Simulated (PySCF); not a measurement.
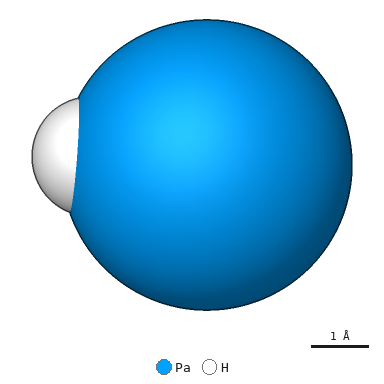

A diatomic species, drawn at its M06-L/ANO-RCC-VDZP (UKS) bond length. Charge 0, triplet. Singly occupied orbitals: φ↑ σ↑. Program: PySCF 2.14.0; spin-free X2C-1e, Gaussian nucleus.

Give the equilibrium distance, the harmonic wavenumber and the dissociation energy to ground-configuration atoms with CCSD/ANO-RCC-VDZP (UHF); M06-L/ANO-RCC-VDZP (UKS); SCS-MP2/ANO-RCC-VDZP (UHF).

The species is PaH.

```
                     level  r_e (Å)  ω_e (cm⁻¹)  D_e (eV)
   CCSD/ANO-RCC-VDZP (UHF)    2.040        1508      3.01
  M06-L/ANO-RCC-VDZP (UKS)    2.051        1444      2.91
SCS-MP2/ANO-RCC-VDZP (UHF)    2.026        1565      3.08
```
